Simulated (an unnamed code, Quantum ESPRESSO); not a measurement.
# honeycomb CdO, layer by layer, part 4 of 8

Wanted: polarisability and band edges of honeycomb CdO, layer by layer.

Quantum ESPRESSO 7.5; plane-wave DFT, PBE, GBRV ultrasoft pseudopotentials; geometry by the unnamed code with PAW datasets.

So far. Step 6 (Potential by pp.x, 1 layer): The slope in the vacuum is 0.100 eV/Å for an applied 0.10 V/Å, as it should be. Step 7 (Band structure, 1 layer: no field): Along this path the valence top lies at Γ and the conduction bottom at Γ.

## Step 9: Geometry from the unnamed code, 2 layers

Level of this step: plane-wave DFT, PBE-D3(BJ), unnamed-code PAW (unnamed code).

System of this step: honeycomb CdO, 2 layers, AA' stacking. The cell holds 4 atoms: 2 O and 2 Cd. Cell: a = 3.680 Å, b = 3.680 Å, c = 20.300 Å, α = 90.0°, β = 90.0°, γ = 120.0°. It derives from CdO. Vacuum lies along c.

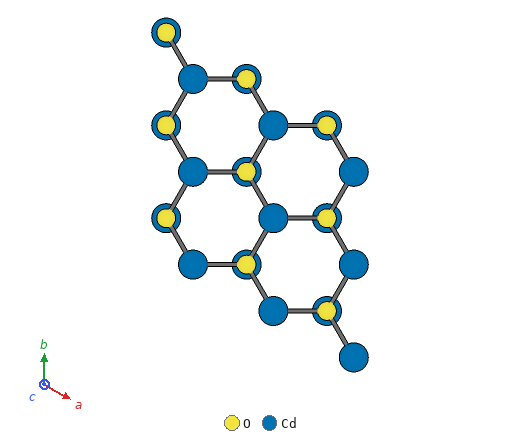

The cell of this step (oxygen yellow, cadmium blue). 3×3×1 cells are drawn.

Input file input.yaml:

```yaml
crystal:
  lattice:
    - [3.68, 0.0, 0.0]
    - [-1.84, 3.1869734859, 0.0]
    - [0.0, 0.0, 20.3]
  atoms:
    - { symbol: O, position: [0.6666666667, 0.3333333333, 0.4187192118] }
    - { symbol: Cd, position: [0.3333333333, 0.6666666667, 0.4187192118] }
    - { symbol: O, position: [0.3333333333, 0.6666666667, 0.5812807882] }
    - { symbol: Cd, position: [0.6666666667, 0.3333333333, 0.5812807882] }
kpoints:
  mp_grid: { grid: [12, 12, 1] }
hamiltonian:
  xc: pbe
  dispersion: d3bj
scf:
  occupations: { method: fermi_dirac, width: 0.05 }
  convergence: { dr2_threshold: 1.0e-08 }
efield:
  axis: 3
  dipole_correction: true
  ramp_position: 0.97
  ramp_width: 0.04
relax:
  f_tol: 0.01
  cell: { fix: [c, alpha, beta] }
output:
  write_potential: true
  write_density: true
  volumetric_format: npy
```

Command:

```bash
> dft run input.yaml --threads 4 --pin off --max-ram 8192MiB --backend cpu --events-out ev --progress --plain --runs-dir out
```

Numbers of over 12 decimals in the logs are rounded to 6 here.

What it wrote:

```text
[...]
Crystal: 4 atoms, lattice volume = 238.080 Å³
Basis set: ecut = 420 eV, 4651 PW (Γ), exchange–correlation on 50×50×288 points (8 copies of the dense FFT grid, shifted against one another)
Bands: 32, of which v1, the nominal top of the filled ones, is band 26 counted from 1 (25 counted from 0)
Symmetry: 6 space group operations
k-points: 19 of 144 (time reversal used)
[...]
SCF iter   1: F=—  HF=-17642.552143 eV  |F-HF|=—  |Δ(HF+E_count)|=         —  Δρ=1.75e-3  dr2=4.62e-3  ethr=1.77e-3  p=0.000 e·Å  D=1.69e-5 V/Å  ΔV_dip=-0.00 eV  dr2_dipole=5.85e-10  V_vac-E_F(+/−)=4.60/4.60 eV  ⟨swp⟩=6.8  Hψ=2780  notcnv=0
[...]
SCF iter   8: F=-17642.553892 eV  HF=-17642.553892 eV  |F-HF|=2.59e-8  |Δ(HF+E_count)|=   3.11e-8  Δρ=1.99e-6  dr2=5.91e-9  ethr=1.92e-11  p=0.000 e·Å  D=2.10e-6 V/Å  ΔV_dip=-0.00 eV  dr2_dipole=5.34e-12  V_vac-E_F(+/−)=4.79/4.79 eV  ⟨swp⟩=6.0  Hψ=3539  notcnv=0
SCF 1 converged in 8 iterations: F = -17642.553892 eV  dr2 = 5.91e-9
[...]
relax step   1: F+E_penalty+E_count = -17642.55389231 eV  Δ(F+E_penalty+E_count) = +0.000e0 eV  max|allowed force component| = 2.910e-1 eV/Å  Δτ_max = 0.0000 Å  P = -0.466 GPa  Ω = 238.080 Å³  fix = [c, alpha, beta]  reactions: c -0.926 GPa  (8 SCF iters, accepted)
Crystal: 4 atoms, lattice volume = 237.390 Å³
[...]
SCF iter  10: F=-17642.730435 eV  HF=-17642.730435 eV  |F-HF|=1.54e-9  |Δ(HF+E_count)|=   8.81e-9  Δρ=8.88e-7  dr2=1.08e-9  ethr=1.92e-11  p=-0.000 e·Å  D=-7.29e-7 V/Å  ΔV_dip=0.00 eV  dr2_dipole=3.10e-12  V_vac-E_F(+/−)=4.80/4.80 eV  ⟨swp⟩=6.0  Hψ=3417  notcnv=0
SCF 2 converged in 10 iterations: F = -17642.730435 eV  dr2 = 1.08e-9
relax step   2: F+E_penalty+E_count = -17642.73043536 eV  Δ(F+E_penalty+E_count) = -1.765e-1 eV  max|allowed force component| = 2.888e-1 eV/Å  Δτ_max = 0.1995 Å  P = -0.034 GPa  Ω = 237.390 Å³  energy of the carried Pulay correction = +5.044e-4 eV  fix = [c, alpha, beta]  reactions: c -0.980 GPa  (10 SCF iters, accepted)
Crystal: 4 atoms, lattice volume = 238.679 Å³
Basis set: ecut = 420 eV, 4675 PW (Γ), exchange–correlation on 50×50×288 points (8 copies of the dense FFT grid, shifted against one another)
[...]
SCF iter  10: F=-17642.874148 eV  HF=-17642.874148 eV  |F-HF|=2.66e-10  |Δ(HF+E_count)|=   1.08e-9  Δρ=8.52e-7  dr2=1.64e-9  ethr=1.92e-11  p=0.000 e·Å  D=9.64e-7 V/Å  ΔV_dip=-0.00 eV  dr2_dipole=2.44e-11  V_vac-E_F(+/−)=4.79/4.79 eV  ⟨swp⟩=8.0  Hψ=3231  notcnv=0
SCF 3 converged in 10 iterations: F = -17642.874148 eV  dr2 = 1.64e-9
relax step   3: F+E_penalty+E_count = -17642.87414769 eV  Δ(F+E_penalty+E_count) = -1.437e-1 eV  max|allowed force component| = 6.834e-2 eV/Å  Δτ_max = 0.1957 Å  P = +0.751 GPa  Ω = 238.679 Å³  energy of the carried Pulay correction = -4.372e-4 eV  fix = [c, alpha, beta]  reactions: c -0.105 GPa  (10 SCF iters, accepted)
[...]
relax step   4: F+E_penalty+E_count = -17642.86790526 eV  Δ(F+E_penalty+E_count) = +6.242e-3 eV  max|allowed force component| = 3.170e-1 eV/Å  Δτ_max = 0.0921 Å  P = +0.226 GPa  Ω = 248.433 Å³  energy of the carried Pulay correction = -7.399e-3 eV  fix = [c, alpha, beta]  reactions: c +0.760 GPa  (9 SCF iters, accepted)
[...]
relax step   5: F+E_penalty+E_count = -17642.87232756 eV  Δ(F+E_penalty+E_count) = -4.422e-3 eV  max|allowed force component| = 1.776e-1 eV/Å  Δτ_max = 0.0894 Å  P = -0.790 GPa  Ω = 249.513 Å³  energy of the carried Pulay correction = -8.152e-3 eV  fix = [c, alpha, beta]  reactions: c -0.542 GPa  (9 SCF iters, accepted)
[...]
relax step   6: F+E_penalty+E_count = -17642.89643515 eV  Δ(F+E_penalty+E_count) = -2.411e-2 eV  max|allowed force component| = 1.660e-2 eV/Å  Δτ_max = 0.0374 Å  P = -0.011 GPa  Ω = 245.627 Å³  energy of the carried Pulay correction = -5.424e-3 eV  fix = [c, alpha, beta]  reactions: c -0.025 GPa  (9 SCF iters, accepted)
[...]
relax step   7: F+E_penalty+E_count = -17642.89657512 eV  Δ(F+E_penalty+E_count) = -1.400e-4 eV  max|allowed force component| = 1.772e-3 eV/Å  Δτ_max = 0.0048 Å  P = -0.011 GPa  Ω = 245.566 Å³  energy of the carried Pulay correction = -5.381e-3 eV  fix = [c, alpha, beta]  reactions: c -0.037 GPa  (6 SCF iters, accepted)
[...]
SCF iter   6: F=-17642.902755 eV  HF=-17642.902755 eV  |F-HF|=5.47e-9  |Δ(HF+E_count)|=   6.02e-8  Δρ=1.33e-6  dr2=5.51e-9  ethr=2.53e-12  p=0.000 e·Å  D=2.24e-6 V/Å  ΔV_dip=-0.00 eV  dr2_dipole=2.54e-10  V_vac-E_F(+/−)=4.83/4.83 eV  ⟨swp⟩=7.1  Hψ=3520  notcnv=0
SCF 8 converged in 6 iterations: F = -17642.902755 eV  dr2 = 5.51e-9
relax step   8: F+E_penalty+E_count = -17642.90275538 eV  Δ(F+E_penalty+E_count) = -6.180e-3 eV  max|allowed force component| = 1.809e-3 eV/Å  Δτ_max = 0.0000 Å  P = +0.026 GPa  Ω = 245.566 Å³  fix = [c, alpha, beta]  reactions: c -0.007 GPa  stress off target by 4.28e-2 GPa on what of the cell is left free  SCF on the basis re-selected at this cell (its energy is not comparable with the rows above)  (6 SCF iters)
basis re-selected at this cell: Δ(F+E_penalty+E_count) = -6.180e-3 eV, ΔP = +0.037 GPa vs the last step (what re-selecting the basis moved, of the pressure what is left beyond the Pulay correction that the steps carried, after the strain that the cell walked since its last selection, with what the two solves' SCF thresholds leave and, on support functions, any second-order correction that the steps lacked; it is no m [...]
[...]
SCF converged after 6 iterations
an eigenvalue changed by more than its tolerance at an iteration that met the thresholds in force, so the SCF went on 2 times, its first undamped step at iteration 5: the last check found none over its tolerance
Free energy (F): -17642.902755 eV
[...]
Internal energy: -17642.902698 eV  (E = F + TS)
E sigma→0 (E₀):  -17642.902727 eV
Entropy (-TS):   -0.000057 eV (-0.014 meV/atom)
Fermi energy:    -1.112904 eV
Dipole field:    D = -0.000017 V/Å  (p = -0.000023 e·Å, saw-weighted, corrected)
Work function:   Φ+ = 4.8318 eV   Φ− = 4.8314 eV
[...]
--- Forces (eV/Å), atoms counted from 1 ---
  atom   1  O     -0.00000000     0.00000000     0.00081706
  atom   2  Cd     0.00000000    -0.00000000     0.00175924
  atom   3  O      0.00000000     0.00000000    -0.00077037
  atom   4  Cd     0.00000000     0.00000000    -0.00181003
  max |Σ_I F_I| component: 4.11e-6 eV/Å
--- Stress (GPa, compression-positive) ---
        0.042775       0.000000       0.000000
        0.000000       0.042775      -0.000000
        0.000000      -0.000000      -0.007069
  P = ⅓ Tr σ = 0.0262 GPa (0.262 kbar)
--- Band table (eV; the first three rows and the last of 19) ---
  k-point 0: bands = [... 22 lower, -1.7020, -1.7020, -1.4287, -1.4287, -0.8556, 1.0372, 3.3187, 3.6809, ... 2 higher]
  k-point 1: bands = [... 22 lower, -1.8657, -1.8042, -1.7807, -1.5119, -0.3955, 1.1793, 3.4031, 3.7939, ... 2 higher]
  k-point 2: bands = [... 22 lower, -2.4225, -2.0807, -1.9166, -1.7408, 0.3188, 1.5447, 3.6484, 4.1255, ... 2 higher]
  k-point 18: bands = [... 22 lower, -4.5090, -3.6748, -2.0656, -2.0655, 4.3024, 4.3025, 5.6891, 5.7912, ... 2 higher]
--- Relaxed structure (7 steps of the walk, 7 accepted, 1 SCFs on fresh bases) ---
[...]
cell:  # Å, volume = 245.5660 Å³
    - [3.737410, 0.0, 0]
    - [-1.868705, 3.236692, 0]
    - [0, 0, 20.3]
  atoms:
    - { symbol: O, position: [0.666667, 0.333333, 0.438316] }
    - { symbol: Cd, position: [0.333333, 0.666667, 0.439193] }
    - { symbol: O, position: [0.333333, 0.666667, 0.561684] }
    - { symbol: Cd, position: [0.666667, 0.333333, 0.560807] }
```

It took 21 s on 4 threads of Arm Neoverse V2, shared host; peak memory 0.56 GiB.

The steps of the relaxation:

```
step  energy less that of the first step (eV)  largest force component (eV/Å)  pressure (GPa)  volume (Å³)
   1                                   0.0000                          0.2910           -0.47       238.08
   2                                  -0.1765                          0.2888           -0.03       237.39
   3                                  -0.3203                          0.0683            0.75       238.68
   4                                  -0.3140                          0.3170            0.23       248.43
   5                                  -0.3184                          0.1776           -0.79       249.51
   6                                  -0.3425                          0.0166           -0.01       245.63
   7                                  -0.3427                          0.0018           -0.01       245.57
  8*                                  -0.3489                          0.0018            0.03       245.57
```

Relaxation steps marked * repeat the geometry before them on a plane-wave basis chosen anew for their cell, so energy and pressure can jump there.

Forces are held to the 6 operations that the run works with; a distortion that breaks them can't arise in this run.

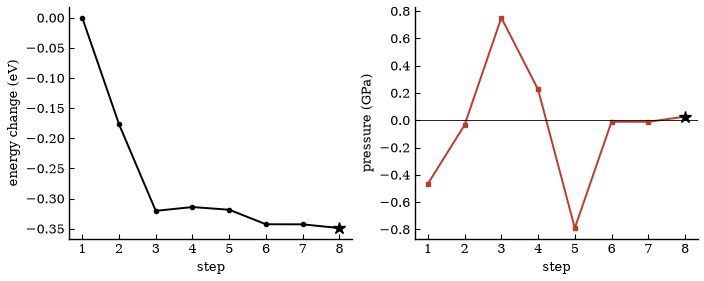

Energy and pressure along the relaxation. Stars mark steps on a basis chosen anew.

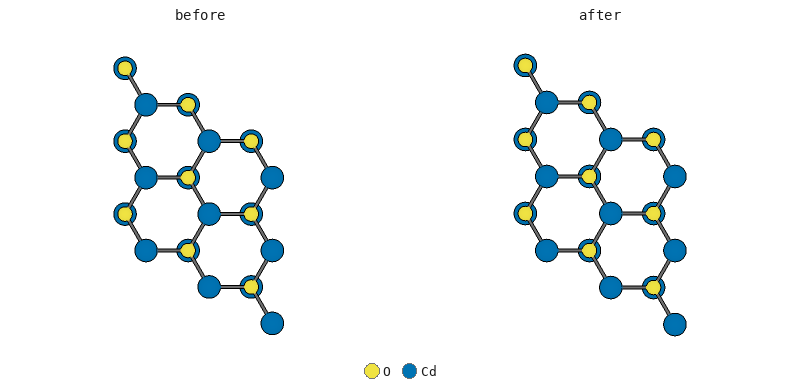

Before and after, at one scale.

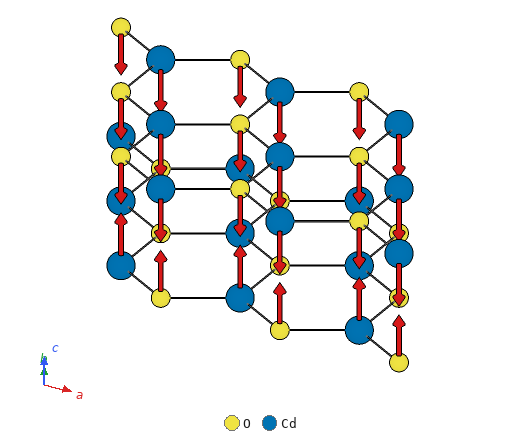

Displacements in the relaxation, exaggerated, measured against the changing cell; the longest in the cell stands for 0.42 Å. 3×3×1 cells are drawn.

```
cell as run  before  after  change
      a (Å)   3.680  3.737  +1.6 %
      b (Å)   3.680  3.737  +1.6 %
```

The atoms that moved most (Å, along periodic axes as changes of fractional coordinates times the final cell, across vacuum about the mean position):

```
atom     dx     dy      dz  length
 Cd4  0.000  0.000  -0.416   0.416
 Cd2  0.000  0.000   0.416   0.416
  O1  0.000  0.000   0.398   0.398
  O3  0.000  0.000  -0.398   0.398
```

Final coordinates:

```xyz
4
Lattice="3.7374 0.0000 0.0000 -1.8687 3.2367 0.0000 0.0000 0.0000 20.3000" Properties=species:S:1:pos:R:3
O     1.8687    1.0789    8.8978
Cd    0.0000    2.1578    8.9156
O     0.0000    2.1578   11.4022
Cd    1.8687    1.0789   11.3844
```

Numbers from this step:

```
free energy                                                      : -17642.9028 eV
Fermi energy                                                     : -1.113 eV
gap by band count                                                : 0.5731 eV
dipole along the normal                                          : -2.32e-5 e·Å
vacuum level at the upper face over a Fermi level inside the gap : 4.832 eV
vacuum level at the lower face over a Fermi level inside the gap : 4.831 eV
```

## Step 10: Self-consistent run, 2 layers: no field

Level of this step: plane-wave DFT, PBE, GBRV ultrasoft pseudopotentials (Quantum ESPRESSO 7.5).

Input file n2.f0.in:

```
&control
  prefix = 'n2.f0'
  outdir = './out'
  pseudo_dir = './pseudo'
  calculation = 'scf'
  tprnfor = .true.
  tefield = .true.
  dipfield = .true.
/
&system
  ibrav = 0
  nat = 4
  ntyp = 2
  ecutwfc = 40
  ecutrho = 200
  occupations = 'smearing'
  smearing = 'fd'
  degauss = 0.004
  edir = 3
  emaxpos = 0.97
  eopreg = 0.04
  eamp = 0.0
  nbnd = 22
/
&electrons
  conv_thr = 1e-09
  mixing_beta = 0.4
  electron_maxstep = 120
  mixing_mode = 'plain'
/
ATOMIC_SPECIES
  O   15.9990  o_pbe_v1.2.uspp.F.UPF
  Cd  112.4140  cd_pbe_v1.uspp.F.UPF
CELL_PARAMETERS angstrom
  3.73741048714923 0.00000000000000 0.00000000000000
  -1.86870524357462 3.23669242624161 -0.00000000000000
  0.00000000000000 -0.00000000000000 20.30000000000000
ATOMIC_POSITIONS crystal
  O   0.666666666667 0.333333333333 0.438316434862
  Cd  0.333333333333 0.666666666667 0.439192723742
  O   0.333333333333 0.666666666667 0.561683601320
  Cd  0.666666666667 0.333333333333 0.560807240076
K_POINTS automatic
  12 12 1 0 0 0
```

Command:

```bash
> OMP_NUM_THREADS=1 mpirun -n 4 pw.x -nk 4 -in n2.f0.in > n2.f0.out
```

What it wrote:

```text
[banner, memory and clock lines left out]
Program PWSCF v.7.5 starts
[...]
number of electrons       =        36.00
     number of Kohn-Sham states=           22
     kinetic-energy cutoff     =      40.0000  Ry
     charge density cutoff     =     200.0000  Ry
[...]
number of k points=    74  Fermi-Dirac smearing, width (Ry)=  0.0040
[...]
Dense  grid:    79037 G-vectors     FFT dimensions: (  32,  32, 180)
[...]
negative rho (up, down):  4.567E-02 0.000E+00
[...]
Starting wfcs are   26 randomized atomic wfcs
[...]
negative rho (up, down):  4.496E-02 0.000E+00
[...]
estimated scf accuracy    <       0.58998520 Ry
[...]
negative rho (up, down):  4.531E-02 0.000E+00
[...]
estimated scf accuracy    <       0.18138821 Ry
[...]
negative rho (up, down):  4.589E-02 0.000E+00
[...]
estimated scf accuracy    <       0.01171258 Ry
[...]
negative rho (up, down):  4.619E-02 0.000E+00
[...]
estimated scf accuracy    <       0.00137099 Ry
[...]
negative rho (up, down):  4.627E-02 0.000E+00
[...]
estimated scf accuracy    <       0.00005310 Ry
[...]
negative rho (up, down):  4.635E-02 0.000E+00
[...]
estimated scf accuracy    <       0.00001662 Ry
[...]
negative rho (up, down):  4.640E-02 0.000E+00
[...]
estimated scf accuracy    <       0.00000242 Ry
[...]
negative rho (up, down):  4.640E-02 0.000E+00
[...]
estimated scf accuracy    <       0.00000159 Ry
[...]
negative rho (up, down):  4.640E-02 0.000E+00
[...]
estimated scf accuracy    <       0.00000013 Ry
[...]
negative rho (up, down):  4.640E-02 0.000E+00
[...]
estimated scf accuracy    <       0.00000002 Ry
[...]
negative rho (up, down):  4.640E-02 0.000E+00
[...]
Total length         36.8270 bohr
[...]
estimated scf accuracy    <          4.3E-09 Ry
[...]
negative rho (up, down):  4.640E-02 0.000E+00
[...]
Computed dipole along edir(3) :
        Dipole                0.0000 Ry au,          0.0001 Debye
        Dipole field          0.0000 Ry au,
        Potential amp.       -0.0000 Ry
        Total length         36.8270 bohr
[...]
the Fermi energy is    -1.6303 ev
!    total energy              =    -294.00559296 Ry
     estimated scf accuracy    <          9.8E-10 Ry
     smearing contrib. (-TS)   =      -0.00000888 Ry
     internal energy E=F+TS    =    -294.00558408 Ry
[...]
one-electron contribution =   -1522.42620537 Ry
     hartree contribution      =     781.31529525 Ry
     xc contribution           =     -93.38611829 Ry
     ewald contribution        =     540.49144433 Ry
     electric field correction =       0.00000000 Ry
     convergence has been achieved in  12 iterations
     negative rho (up, down):  4.640E-02 0.000E+00
[...]
Total force =     0.005680     Total SCF correction =     0.000088
[...]
```

This step gave:

* free energy: -4000.1499 eV
* energy at zero smearing: -4000.1498 eV
* Fermi energy: -1.630 eV
* dipole along the normal: 2.08e-5 e·Å
* valence top, on the run's zero: -1.934 eV
* conduction bottom, on the run's zero: -1.393 eV
* gap by band count: 0.5417 eV

## Step 11: Potential by pp.x, 2 layers

Input file n2.f0.pot.in:

```
&inputpp
  prefix = 'n2.f0'
  outdir = './out'
  filplot = 'n2.f0.pot.dat'
  plot_num = 11
/
```

Command:

```bash
> OMP_NUM_THREADS=1 mpirun -n 4 pp.x -in n2.f0.pot.in > n2.f0.pot.out
```

Read from the output:

- slope of the potential above: 2.87e-5 eV/Å
- upper vacuum line continued to the top atoms, over the valence top: 5.128 eV
- slope of the potential below: -2.27e-5 eV/Å
- lower vacuum line continued to the bottom atoms, over the valence top: 5.129 eV
- vacuum level at the upper face over the valence top of the mesh: 5.128 eV
- vacuum level at the lower face over the valence top of the mesh: 5.129 eV

## Step 12: Self-consistent run, 2 layers: field 0.1 V/Å

n2.f1.in is the input of step 10 with these lines changed:

```diff
@@ -1,3 +1,3 @@
 &control
-  prefix = 'n2.f0'
+  prefix = 'n2.f1'
   outdir = './out'
@@ -21,3 +21,3 @@
   eopreg = 0.04
-  eamp = 0.0
+  eamp = 0.00194469
   nbnd = 22
@@ -29,2 +29,3 @@
   mixing_mode = 'plain'
+  startingpot = 'file'
 /
```

Command:

```bash
> cp -r out/n2.f0.save out/n2.f1.save
> OMP_NUM_THREADS=1 mpirun -n 4 pw.x -nk 4 -in n2.f1.in > n2.f1.out
```

What it wrote:

```text
[banner, memory and clock lines left out]
Program PWSCF v.7.5 starts
[...]
number of electrons       =        36.00
     number of Kohn-Sham states=           22
     kinetic-energy cutoff     =      40.0000  Ry
     charge density cutoff     =     200.0000  Ry
[...]
number of k points=    74  Fermi-Dirac smearing, width (Ry)=  0.0040
[...]
Dense  grid:    79037 G-vectors     FFT dimensions: (  32,  32, 180)
[...]
The initial density is read from file :
[...]
negative rho (up, down):  4.640E-02 0.000E+00
[...]
Starting wfcs are   26 randomized atomic wfcs
[...]
negative rho (up, down):  4.637E-02 0.000E+00
[...]
estimated scf accuracy    <       0.00171131 Ry
[...]
negative rho (up, down):  4.636E-02 0.000E+00
[...]
estimated scf accuracy    <       0.00187446 Ry
[...]
negative rho (up, down):  4.635E-02 0.000E+00
[...]
estimated scf accuracy    <       0.00002904 Ry
[...]
negative rho (up, down):  4.637E-02 0.000E+00
[...]
estimated scf accuracy    <       0.00000114 Ry
[...]
negative rho (up, down):  4.639E-02 0.000E+00
[...]
estimated scf accuracy    <       0.00000042 Ry
[...]
negative rho (up, down):  4.640E-02 0.000E+00
[...]
estimated scf accuracy    <       0.00000008 Ry
[...]
negative rho (up, down):  4.640E-02 0.000E+00
[...]
estimated scf accuracy    <          6.9E-09 Ry
[...]
negative rho (up, down):  4.640E-02 0.000E+00
[...]
estimated scf accuracy    <          2.3E-09 Ry
[...]
negative rho (up, down):  4.640E-02 0.000E+00
[...]
Computed dipole along edir(3) :
        Dipole                0.0558 Ry au,          0.1419 Debye
        Dipole field          0.0004 Ry au,
        E field amplitude [Ha a.u.]:  1.9447E-03
        Potential amp.        0.1120 Ry
        Total length         36.8270 bohr
[...]
the Fermi energy is    -1.6146 ev
!    total energy              =    -294.00570150 Ry
     estimated scf accuracy    <          5.8E-10 Ry
     smearing contrib. (-TS)   =      -0.00000902 Ry
     internal energy E=F+TS    =    -294.00569248 Ry
[...]
one-electron contribution =   -1522.42429873 Ry
     hartree contribution      =     781.31341408 Ry
     xc contribution           =     -93.38605862 Ry
     ewald contribution        =     540.49144433 Ry
     electric field correction =      -0.00019353 Ry
     convergence has been achieved in   9 iterations
     negative rho (up, down):  4.640E-02 0.000E+00
[...]
Total force =     0.006224     Total SCF correction =     0.000186
[...]
```

Numbers from this step:

- free energy: -4000.1514 eV
- energy at zero smearing: -4000.1513 eV
- Fermi energy: -1.615 eV
- dipole along the normal: 0.02954 e·Å
- valence top, on the run's zero: -1.918 eV
- conduction bottom, on the run's zero: -1.378 eV
- gap by band count: 0.5396 eV

## Step 13: Potential by pp.x, 2 layers

Input file n2.f1.pot.in:

```
&inputpp
  prefix = 'n2.f1'
  outdir = './out'
  filplot = 'n2.f1.pot.dat'
  plot_num = 11
/
```

Command:

```bash
> OMP_NUM_THREADS=1 mpirun -n 4 pp.x -in n2.f1.pot.in > n2.f1.pot.out
```

Numbers from this step:

| Property | Result |
| --- | --- |
| slope of the potential above | 0.1000 eV/Å |
| upper vacuum line continued to the top atoms, over the valence top | 5.032 eV |
| slope of the potential below | 0.09997 eV/Å |
| lower vacuum line continued to the bottom atoms, over the valence top | 5.224 eV |

The slope in the vacuum is 0.100 eV/Å for an applied 0.10 V/Å, as it should be.

[end of part 4 of 8]

[Logs are printed without paths, hosts, clocks, repeated set-up lines and the standing remarks that a program may print on its own settings, such as how far it seeks lower states.]

[Hosts, paths, dates, database ids (printed as entryN), source tags and the programs' standing remarks are cut or masked in the printed files.]

[Maps of the electrostatic potential energy from the unnamed code leave out the sawtooth potential of an applied field or a dipole correction, so their vacuum need not be flat; planar profiles and work functions include it.]
